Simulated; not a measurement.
## Lattice dynamics of LaBPd3 (Pm-3m)

The cell of LaBPd3 (Pm-3m) is at rest. What are its phonons? After the zone centre comes a 4×4×4 q mesh on a 8×8×8 k mesh.

Program: an electronic-structure code. Level of theory: DFT PBEsol, scalar-relativistic, plane waves, PAW; PAW set soft_1. Results are calculated unless marked as measured.

## Step 1: Set-up

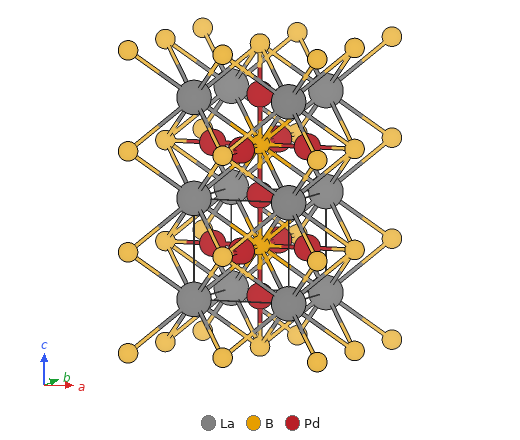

The cell as given, slightly off an axis (lanthanum grey, boron orange, palladium red). 1×1×2 cells are drawn. Some periodic images of atoms are drawn too.

Structure file:

```cif
data_structure
_symmetry_space_group_name_H-M 'P 1'
_symmetry_Int_Tables_number 1
_cell_length_a 4.3479
_cell_length_b 4.3479
_cell_length_c 4.3479
_cell_angle_alpha 90.000
_cell_angle_beta 90.000
_cell_angle_gamma 90.000
_cell_volume 82.19
loop_
_atom_site_label
_atom_site_type_symbol
_atom_site_fract_x
_atom_site_fract_y
_atom_site_fract_z
_atom_site_occupancy
La1 La 0.00000 0.00000 0.00000 1
B2 B 0.50000 0.50000 0.50000 1
Pd3 Pd 0.00000 0.50000 0.50000 1
Pd4 Pd 0.50000 0.00000 0.50000 1
Pd5 Pd 0.50000 0.50000 0.00000 1
```

## Step 2: Zone-centre response

The cell comes from relaxations at this level that are not shown. The zone centre comes first: it holds the modes that light can see, as far as symmetry allows. No field response is asked, since the mesh shows no gap.

Contents of input.yaml:

```yaml
crystal:
  lattice:
    - [4.3478863627, 0.0, 0.0]
    - [0.0, 4.3478863627, 0.0]
    - [0.0, 0.0, 4.3478863627]
  atoms:
    - { symbol: La, position: [0.0, 0.0, 0.0] }
    - { symbol: B, position: [0.5, 0.5, 0.5] }
    - { symbol: Pd, position: [0.0, 0.5, 0.5] }
    - { symbol: Pd, position: [0.5, 0.0, 0.5] }
    - { symbol: Pd, position: [0.5, 0.5, 0.0] }
kpoints:
  mp_grid: { grid: [8, 8, 8] }
hamiltonian:
  xc: pbesol
  pseudopotentials: { kind: paw, paw: { folder: soft_1 }, xc_functional: pbe }
scf:
  occupations: { method: methfessel_paxton, width: 0.2 }
output:
  eigenvalues: true
phonons:
  method: dfpt
```

Launch:

```console
> dft run input.yaml --threads 4 --pin off --max-ram 10240MiB --backend cpu --events-out ev --progress --plain --runs-dir out
```

Numbers of over 12 decimals in the logs are rounded to 6 here.

Log:

```text
zone centre: on kpoints.mp_grid the ground state, and the responses unless they are solved on pairs of k-points, stand on 125 of the mesh's 512 k-points, reduced under 8 symmetry operations, with k and −k counted as one. Each operation leaves every solved displacement unchanged or reverses it
Engine: dft, aarch64-unknown-linux-gnu
Pseudopotentials: kind: paw
Pseudopotential: La, paw, valence charge 11, recommended cutoff 420 eV (normal), soft_1/La.paw
Pseudopotential: B, paw, valence charge 3, recommended cutoff 420 eV (normal), soft_1/B.paw
Pseudopotential: Pd, paw, valence charge 18, recommended cutoff 420 eV (normal), soft_1/Pd.paw
Functional definition: PBEsol
  exchange = pbesol_x
  correlation = pbesol_c
Crystal: 5 atoms, lattice volume = 82.193 Å³
Basis set: ecut = 420 eV, 1575 PW (Γ), exchange–correlation on 60×60×60 points (8 copies of the dense FFT grid, shifted against one another)
Bands: 41, of which v1, the nominal top of the filled ones, is band 34 counted from 1 (33 counted from 0)
Symmetry: 48 space group operations
k-points: 125 of 512 (irreducible under 8 space group operations)
Non-local potential: La, projectors of the file, l = 0: 3, l = 1: 2, l = 2: 2, l = 3: 3
Non-local potential: B, projectors of the file, l = 0: 2, l = 1: 2, l = 2: 1
Non-local potential: Pd, projectors of the file, l = 0: 2, l = 1: 2, l = 2: 2, l = 3: 1
PAW form: soft (Blöchl's): semilocal exchange-correlation on the pseudo side does not see the compensation charge
PAW frozen core: La, regenerated for the run's functional, and the local potential with it (the file was generated under x = pbe(κ = 0.804, μ = 0.219515), c = pbe(β = 0.066725))
PAW frozen core: B, regenerated for the run's functional, and the local potential with it (the file was generated under x = pbe(κ = 0.804, μ = 0.219515), c = pbe(β = 0.066725))
PAW frozen core: Pd, regenerated for the run's functional, and the local potential with it (the file was generated under x = pbe(κ = 0.804, μ = 0.219515), c = pbe(β = 0.066725))
PAW one-centre angular grid: La, 590 points (default); XC on 64 Gauss nodes
PAW one-centre angular grid: B, 110 points (default); XC on 64 Gauss nodes
PAW one-centre angular grid: Pd, 590 points (default); XC on 64 Gauss nodes
Initial density: superposition of atomic densities (chi_scale 0.1, normalization cell, long waves kept (reshape's long-wave potential 0.00 eV rms))
Initial wavefunctions: pseudopotential atomic-orbital guess
Functional: x = pbesol(κ = 0.804, μ = 0.123457), c = pbesol(β = 0.046)
SCF iter   1: F=—  HF=-27080.303897 eV  |F-HF|=—  |Δ(HF+E_count)|=         —  Δρ=1.11e0  dr2=1.74e3  ethr=3.10e-3  ⟨swp⟩=4.0  Hψ=15273  notcnv=0
preconditioner: auto → Kerker (q_TF=auto, 2.643 Å⁻¹)  [metal: Δε(μ)=0.015 eV  Ē_g=5.471 eV  σ=0.200 eV  W_gap=0.06  n_scr=26 (ndim 8)  ℏωp=26.5 eV  f_vac=0.000  D(μ)=10.18/eV (n_scr^D=146)]
SCF iter   2: F=—  HF=-27039.156562 eV  |F-HF|=—  |Δ(HF+E_count)|=    4.11e1  S|Δr|=    0.00e0  Δρ=1.91e-1  dr2=5.23e1  ethr=3.10e-3  ⟨swp⟩=5.8  Hψ=33212  notcnv=0
automatic band count: the SCF goes on with 48 bands, as 41 were too few: the levels above may hold too much charge
SCF iter   3: F=—  HF=-27037.796823 eV  |F-HF|=—  |Δ(HF+E_count)|=    1.36e0  S|Δr|=    0.00e0  Δρ=7.98e-2  dr2=8.97e0  ethr=3.10e-3  ⟨swp⟩=1.9  Hψ=7294  notcnv=0  defer=117
SCF iter   4: F=—  HF=-27037.389471 eV  |F-HF|=—  |Δ(HF+E_count)|=   4.07e-1  S|Δr|=    0.00e0  Δρ=4.30e-2  dr2=2.36e0  ethr=3.10e-3  ⟨swp⟩=2.0  Hψ=6621  notcnv=0  defer=122
SCF iter   5: F=—  HF=-27037.249597 eV  |F-HF|=—  |Δ(HF+E_count)|=   1.40e-1  S|Δr|=    0.00e0  Δρ=3.05e-2  dr2=1.14e0  ethr=3.10e-3  ⟨swp⟩=2.0  Hψ=7077  notcnv=0  defer=124
SCF iter   6: F=—  HF=-27037.111920 eV  |F-HF|=—  |Δ(HF+E_count)|=   1.38e-1  S|Δr|=    0.00e0  Δρ=1.83e-2  dr2=4.09e-1  ethr=1.68e-3  ⟨swp⟩=2.0  Hψ=7280  notcnv=0  defer=124
SCF iter   7: F=—  HF=-27037.027941 eV  |F-HF|=—  |Δ(HF+E_count)|=   8.40e-2  S|Δr|=    0.00e0  Δρ=8.24e-3  dr2=8.51e-2  ethr=6.02e-4  ⟨swp⟩=2.0  Hψ=7515  notcnv=0  defer=144
SCF iter   8: F=—  HF=-27037.001357 eV  |F-HF|=—  |Δ(HF+E_count)|=   2.66e-2  S|Δr|=    0.00e0  Δρ=7.40e-4  dr2=5.31e-4  ethr=1.25e-4  ⟨swp⟩=2.0  Hψ=10256  notcnv=0  defer=161
SCF iter   9: F=—  HF=-27037.001345 eV  |F-HF|=—  |Δ(HF+E_count)|=   1.20e-5  S|Δr|=    0.00e0  Δρ=6.02e-4  dr2=4.64e-4  ethr=7.82e-7  ⟨swp⟩=2.0  Hψ=9825  notcnv=0  defer=161
SCF iter  10: F=—  HF=-27037.001226 eV  |F-HF|=—  |Δ(HF+E_count)|=   1.19e-4  S|Δr|=    0.00e0  Δρ=2.74e-4  dr2=9.80e-5  ethr=6.82e-7  ⟨swp⟩=2.0  Hψ=6740  notcnv=0  defer=161
SCF iter  11: F=—  HF=-27037.001200 eV  |F-HF|=—  |Δ(HF+E_count)|=   2.57e-5  S|Δr|=    0.00e0  Δρ=9.59e-5  dr2=1.24e-5  ethr=1.44e-7  ⟨swp⟩=2.0  Hψ=7366  notcnv=0  defer=161
SCF iter  12: F=—  HF=-27037.001198 eV  |F-HF|=—  |Δ(HF+E_count)|=   2.26e-6  S|Δr|=    0.00e0  Δρ=2.04e-5  dr2=5.56e-7  ethr=1.82e-8  ⟨swp⟩=2.0  Hψ=8068  notcnv=0  defer=161
SCF iter  13: F=—  HF=-27037.001196 eV  |F-HF|=—  |Δ(HF+E_count)|=   1.93e-6  S|Δr|=    0.00e0  Δρ=4.22e-6  dr2=2.43e-8  ethr=8.18e-10  ⟨swp⟩=2.0  Hψ=8191  notcnv=0  defer=171
SCF iter  14: F=—  HF=-27037.001196 eV  |F-HF|=—  |Δ(HF+E_count)|=   7.42e-9  S|Δr|=    0.00e0  Δρ=2.65e-7  dr2=7.13e-11  ethr=3.57e-11  ⟨swp⟩=2.0  Hψ=8433  notcnv=0  defer=171
SCF iter  15: F=-27037.001196 eV  HF=-27037.001196 eV  |F-HF|=0.00e0  |Δ(HF+E_count)|=  2.91e-11  S|Δr|=    0.00e0  Δρ=4.69e-8  dr2=1.05e-12  ethr=1.00e-12  ⟨swp⟩=11.1  Hψ=27331  notcnv=0
SCF 1 converged in 15 iterations: F = -27037.001196 eV  dr2 = 1.05e-12
  greatest PAW one-centre occupation: 0.999 electrons in one spin orbital (limit 2), on the Pd atom at site 3 (counted from 0), in its partial waves of l = 0
DFPT response loops at Γ: preconditioner auto → Kerker (q_TF=auto, 2.643 Å⁻¹) (partly filled bands, converged f_vac=0.000); β = 1.00, the filter's whole step (`scf.mixing.beta` (0.50) is not read by the response loops under this deck's `scf.mixing.preconditioner`; to damp them name `kerker` or `kerker_dos`, under which they read `scf.mixing.beta`, and type it under 1.00, their step now; both keys bind the ground state too); Broyden in place of MSR1
SCF converged after 15 iterations
Stability not checked: this state was not tested for a lower state beside it, because cold or Methfessel-Paxton smearing, or corrected tetrahedra, fill the levels in a way that the test cannot read (fill_not_monotonic; see scf.lower_state_search)
Free energy (F): -27037.001196 eV
Harris-Foulkes:  -27037.001196 eV  (|F-HF|=0.00e0)
Internal energy: -27036.999476 eV  (E = F + TS)
E sigma→0 (E₀):  -27037.000766 eV
Entropy (-TS):   -0.001720 eV (-0.344 meV/atom)
Fermi energy:    16.894738 eV
--- Per-component energies (eV) ---
  E_band       = -571.254282
  E_kinetic    = 1582.954816
  E_local      = -7234.683684  (includes V_loc(G=0)·N_el)
  E_nonlocal   = 1213.148286
  E_hartree    = 2968.181260
  E_xc         = -589.588706
  E_vxc        = -710.166268  (∫ρ·V_xc dr)
  E_paw        = -16640.184274  (= ΣΔE_a)
  E_vpaw       = -1358.870586  (= ΣTr[D̂ρ^β])
  E_aug_tail   = 0.000658  (compensation charges beyond the density's cutoff)
  E_ewald      = -8337.919154
  E_core_change = 1.091323  (= ΣΔE_core)
  E_smearing   = -0.001720  (= −TS)
  E_closure    = -0.000000  (closes the sum)
  Σ components = -27037.001196   (vs F -27037.001196, Δ=0.00e0)
--- Band table (eV; the first three rows and the last of 125) ---
  k-point 0: bands = [... 30 lower, 15.1662, 15.1662, 15.5125, 15.5125, 15.5125, 18.6866, 18.6866, 18.8824, ... 10 higher]
  k-point 1: bands = [... 30 lower, 14.9934, 15.1664, 15.3547, 16.0931, 16.0931, 18.6572, 18.8626, 18.8866, ... 10 higher]
  k-point 2: bands = [... 30 lower, 14.7792, 14.9674, 15.1669, 16.6985, 16.6985, 18.5743, 18.8149, 18.9137, ... 10 higher]
  k-point 124: bands = [... 30 lower, 15.0128, 15.0128, 17.0110, 17.0110, 17.0110, 18.3190, 18.3190, 18.3190, ... 10 higher]
--- Phonons (Γ-DFPT): 4 representative perturbations + reference, on 125 of 512 k-points (Σ response iterations 14) ---
  k mesh reduced under 8 symmetry operations, with k and −k counted as one. Each operation leaves every solved displacement unchanged or reverses it
  ASR residual: 3.038e-5 → 0.000e0 eV/Å²; symmetrization residual: 9.931e-7 eV/Å²
  ASR residual per site (eV/Å²): 3.04e-5 1.86e-5 2.81e-5 2.81e-5 2.81e-5
  Γ frequencies (cm⁻¹): -58.72 -58.72 -58.72 0.00 0.00 0.00 79.29 79.29 79.29 122.23 122.23 122.23 431.58 431.58 431.58
  non-analytic LO–TO correction: not included (Born effective charges unavailable; polar crystals: no LO–TO splitting at Γ)
```

Elapsed: 73 s, on 4 threads of Arm Neoverse V1, shared host; peak memory 1.6 GiB; 4.6 min of CPU time.

The column dr2 measures how far the density is from self-consistency, as an energy; F and HF (Harris–Foulkes) agree once it is small.

This step gave:

```
volume per atom                                         : 16.44 Å³
gap on the k-mesh                                       : 0 eV
sum-rule residual before enforcement                    : 3.04e-5 eV/Å²
point group                                             : m-3m
highest optical mode at the zone centre (no LO-TO term) : 431.6 cm⁻¹
lowest optical zone-centre mode                         : -58.72 cm⁻¹
```

Patterns of degenerate modes are one choice out of their space. The modes at Γ (shares of kinetic energy by element, %) (negative means imaginary):

```
mode  frequency (cm⁻¹)  symmetry  La %  B %  Pd %
   1             -58.7       T1u     9   10    81
   2             -58.7       T1u     9   10    81
   3             -58.7       T1u     9   10    81
   4               0.0  acoustic    30    2    68
   5               0.0  acoustic    30    2    68
   6               0.0  acoustic    30    2    68
   7              79.3       T2u     0    0   100
   8              79.3       T2u     0    0   100
   9              79.3       T2u     0    0   100
  10             122.2       T1u    62    0    38
  11             122.2       T1u    62    0    38
  12             122.2       T1u    62    0    38
  13             431.6       T1u     0   88    12
  14             431.6       T1u     0   88    12
  15             431.6       T1u     0   88    12
```

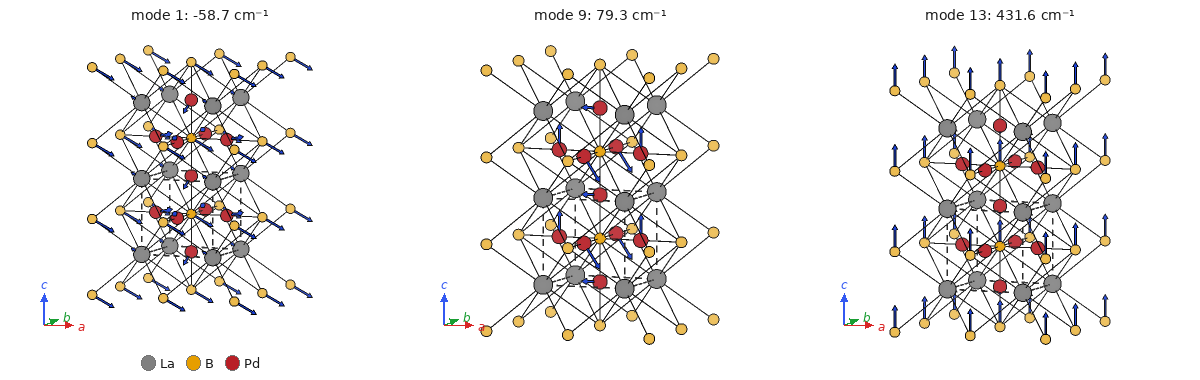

Displacement patterns of modes 1, 9 and 13 at Γ; arrows are exaggerated. 1×1×2 cells are drawn. Some periodic images of atoms are drawn too.

Before it was imposed, the acoustic sum rule was missed by 3.0e-5 eV/Å². Small misses are needed for a sound result but don't prove that mesh and cutoff are converged. The lowest optical mode is imaginary, 58.7i cm⁻¹, so the energy falls along it.

(Part 1 of 2 ends here.)

[Logs are printed without paths, hosts, clocks, repeated set-up lines and the standing remarks that a program may print on its own settings, such as how far it seeks lower states.]

[Hosts, paths, dates, database ids (printed as entryN), source tags and the programs' standing remarks are cut or masked in the printed files.]
